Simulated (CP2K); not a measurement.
**SiNH4ClO (SMILES N[SiH](O)Cl): AM1**

Aim: the vertical singlet–triplet gap of SiNH4ClO at AM1, from 2 runs. 

The results are computed with CP2K 2026.2.

3 further runs of the same task are left out: 3 set aside as unsound or not needed.

### Step 1. The system as given

SiNH4ClO has 8 atoms, charge 0, and is taken as a singlet. SMILES: `N[SiH](O)Cl`. Geometry: relaxed at PBE0-D4/def2-TZVP. This is one conformer, not always the lowest.

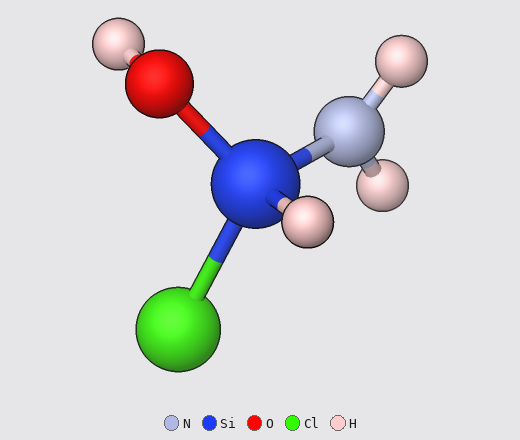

Viewed from a chosen angle; nitrogen light blue, silicon blue, oxygen red, chlorine green, hydrogen pink.

### Step 2. A single-point energy at AM1

Input file gas.inp:

```
&global
    project gas
    run_type ENERGY
    print_level MEDIUM
&end global

&force_eval
    method QUICKSTEP
    &dft
        charge 0
        multiplicity 1
        &qs
            method AM1
            eps_default 1.0E-10
            &se
                &coulomb
                    cutoff [angstrom] 50
                    rc_range [angstrom] 0
                &end coulomb
                &exchange
                    cutoff [angstrom] 50
                    rc_range [angstrom] 0
                &end exchange
            &end se
        &end qs
        &poisson
            periodic NONE
            poisson_solver ANALYTIC
        &end poisson
        &scf
            scf_guess ATOMIC
            eps_scf 1.0E-07
            max_scf 50
            &ot ON
                minimizer CG
                preconditioner FULL_ALL
            &end ot
            &outer_scf
                eps_scf 1.0E-07
                max_scf 8
            &end outer_scf
        &end scf
        &print
            &moments
                periodic F
                reference COM
                max_moment 1
            &end moments
            &mo_cubes
                nlumo 3
                nhomo -1
                write_cube F
            &end mo_cubes
            &hirshfeld OFF
            &end hirshfeld
        &end print
    &end dft
    # atoms, cell and kinds
    &subsys
        &cell
            abc [angstrom] 19.1 19.4 19.3
            periodic NONE
        &end cell
        &coord
            UNIT bohr
            N     -1.4169166     1.6735415    -0.5461309
            Si     0.9909724    -0.4274560    -0.2178854
            O      1.0418060    -1.6276211     2.6208612
            Cl     0.3271116    -3.1021744    -2.9610119
            H     -2.3001746     1.8859467    -2.2160818
            H     -1.5248200     3.2359670     0.5347925
            H      3.5842435     0.5238321    -0.5831695
            H     -0.5281785    -2.2699390     3.2629901
        &end coord
        &topology
            &center_coordinates
            &end center_coordinates
        &end topology
    &end subsys
&end force_eval
```

Launch:

```bash
$ OMP_NUM_THREADS=1 cp2k.psmp -i gas.inp -o gas.out
```

The program printed:

```text
CP2K| version string:                                       CP2K version 2026.2
[...]
 GLOBAL| Method name                                                        CP2K
[...]
 GLOBAL| Run type                                                         ENERGY
[...]
                             - Atoms:                                          8
[...]
                             - Spherical basis functions:                     20
[...]
 Number of electrons:                                                         26
[...]
     1 OT CG       0.15E+00    0.0     0.41275617       -34.0294808135 -3.40E+01
[...]
     3 OT CG       0.40E+00    0.0     0.00000004       -38.3495699954 -1.39E-12
  *** SCF run converged in     3 steps ***
  Core-core repulsion energy [eV]:                           1534.10836970228684
  Core Hamiltonian energy [eV]:                             -1740.58041631726701
  Two-electron integral energy [eV]:                        -1674.14564652995637
  Electronic energy [eV]:                                   -2577.65323958224508
  Total energy [eV]:                                        -1043.54486987995847
  Atomic reference energy [eV]:                              1037.77079555927708
  Heat of formation [kcal/mol]:                              -133.15332760672189
[...]
 SE_DIPOLE| Moment [Debye]          1.24867288      -2.28648499      -0.70894733
 SE_DIPOLE| Derivative [a.u.]       0.00000000       0.00000000       0.00000000
 *** WARNING in qs_scf_post_se.F:140 :: Printing of MO cube files not ***
 *** implemented for Semi-Empirical method.                           ***
 ENERGY| Total FORCE_EVAL ( QS ) energy [hartree]            -38.349569995446124
[...]
```

Run time: 0.64 s. Hardware: 1 thread of Arm Neoverse V2, shared host.

### Step 3. The triplet at the same level

Input file gas.inp:

```
&FORCE_EVAL
  METHOD QUICKSTEP
  &DFT
    MULTIPLICITY 3
    SPIN_POLARIZED T
    ! Quickstep
    &QS
      METHOD AM1
      EPS_DEFAULT 1.0E-10
      &SE
        &COULOMB
          CUTOFF [angstrom] 50
          RC_RANGE [angstrom] 0
        &END COULOMB
        &EXCHANGE
          CUTOFF [angstrom] 50
          RC_RANGE [angstrom] 0
        &END EXCHANGE
      &END SE
    &END QS
    &POISSON
      PERIODIC NONE
      POISSON_SOLVER ANALYTIC
    &END POISSON
    &SCF
      SCF_GUESS ATOMIC
      EPS_SCF 1.0E-07
      MAX_SCF 50
      &OT
        MINIMIZER CG
        PRECONDITIONER FULL_ALL
      &END OT
      &OUTER_SCF
        EPS_SCF 1.0E-07
        MAX_SCF 8
      &END OUTER_SCF
    &END SCF
    ! extra output
    &PRINT
      &MOMENTS
        PERIODIC F
        REFERENCE COM
        MAX_MOMENT 1
      &END MOMENTS
      &MO_CUBES
        NLUMO 3
        NHOMO -1
        WRITE_CUBE F
      &END MO_CUBES
      &HIRSHFELD OFF
      &END HIRSHFELD
    &END PRINT
  &END DFT
  &SUBSYS
    ! vacuum box
    &CELL
      ABC 19.1 19.4 19.3
      PERIODIC NONE
    &END CELL
    &COORD
      UNIT bohr
      N     -1.4169166     1.6735415    -0.5461309
      Si     0.9909724    -0.4274560    -0.2178854
      O      1.0418060    -1.6276211     2.6208612
      Cl     0.3271116    -3.1021744    -2.9610119
      H     -2.3001746     1.8859467    -2.2160818
      H     -1.5248200     3.2359670     0.5347925
      H      3.5842435     0.5238321    -0.5831695
      H     -0.5281785    -2.2699390     3.2629901
    &END COORD
    &TOPOLOGY
      &CENTER_COORDINATES
      &END CENTER_COORDINATES
    &END TOPOLOGY
  &END SUBSYS
&END FORCE_EVAL

&GLOBAL
  PROJECT gas
  RUN_TYPE ENERGY
  PRINT_LEVEL MEDIUM
&END GLOBAL
```

Launch:

```bash
$ OMP_NUM_THREADS=1 cp2k.psmp -i gas.inp -o gas.out
```

The program printed:

```text
CP2K| version string:                                       CP2K version 2026.2
[...]
 GLOBAL| Method name                                                        CP2K
[...]
 GLOBAL| Run type                                                         ENERGY
[...]
                             - Atoms:                                          8
[...]
                             - Spherical basis functions:                     20
[...]
 Number of electrons:                                                         14
[...]
     1 OT CG       0.15E+00    0.0     0.19397954       -34.3081161366 -3.43E+01
[...]
     8 OT CG       0.11E+01    0.0     0.00000005       -38.2276117874 -6.64E-12
  *** SCF run converged in     8 steps ***
  Core-core repulsion energy [eV]:                           1534.10836970228684
  Core Hamiltonian energy [eV]:                             -1719.44185696103864
  Two-electron integral energy [eV]:                        -1709.78546201326230
  Electronic energy [eV]:                                   -2574.33458796766990
  Total energy [eV]:                                        -1040.22621826538284
  Atomic reference energy [eV]:                              1037.77079555927708
  Heat of formation [kcal/mol]:                               -56.62339724794275
[...]
 SE_DIPOLE| Moment [Debye]          3.18700245      -4.04021440      -0.82025078
 SE_DIPOLE| Derivative [a.u.]       0.00000000       0.00000000       0.00000000
 *** WARNING in qs_scf_post_se.F:140 :: Printing of MO cube files not ***
 *** implemented for Semi-Empirical method.                           ***
 ENERGY| Total FORCE_EVAL ( QS ) energy [hartree]            -38.227611787364182
[...]
```

It took 1.1 s on 1 thread of Arm Neoverse V2, shared host.

### Step 4. Outcome

Level: AM1.

| quantity | value |
| --- | --- |
| singlet: total energy | -38.34957 Eh |
| singlet: dipole moment | 2.70 D |
| singlet: heat of formation | -133.2 kcal/mol |
| triplet: total energy | -38.22761 Eh |
| triplet: dipole moment | 5.21 D |
| triplet: heat of formation | -56.6 kcal/mol |
| vertical energy of the triplet above the singlet | 3.319 eV |

What this shows: At this shape the triplet lies 3.32 eV (320 kJ/mol) above the singlet.
